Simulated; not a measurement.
# Sr on the Ta(100) surface

Sr atoms on one face of a Ta(100) slab of five planes, one for every four atoms of the outermost plane. The atoms were relaxed with PBE. Deeper planes are drawn paler.

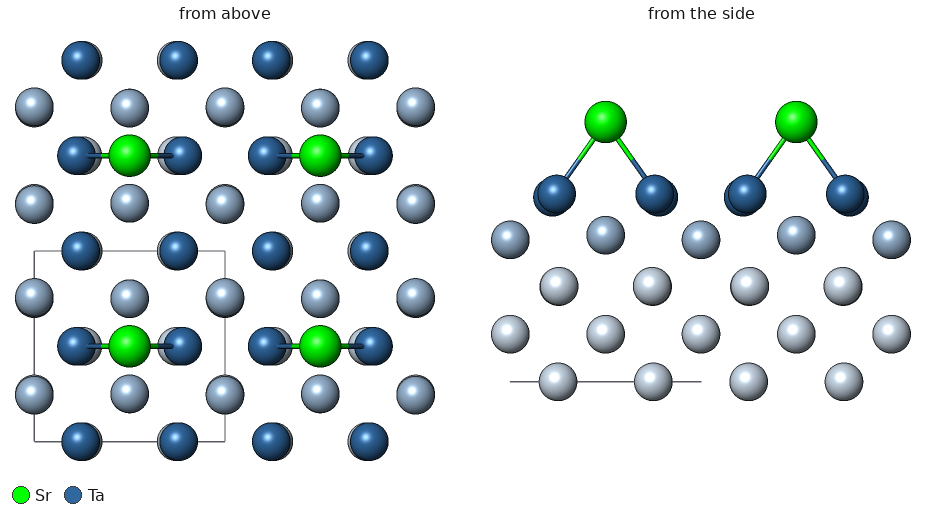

Each Sr sits on a bridge between two atoms, 2.56 Å above the outermost plane of Ta, with Sr–Ta distances of 3.20 Å. Whether another site would be lower in energy isn't told by this run.

Cost of the run (relaxation of atoms and DOS, PBE, SrTa20, 21 atoms, k-mesh 5×5×1, cutoff 420 eV): 12 min of wall time on 4 threads of Arm Neoverse V1, shared host.
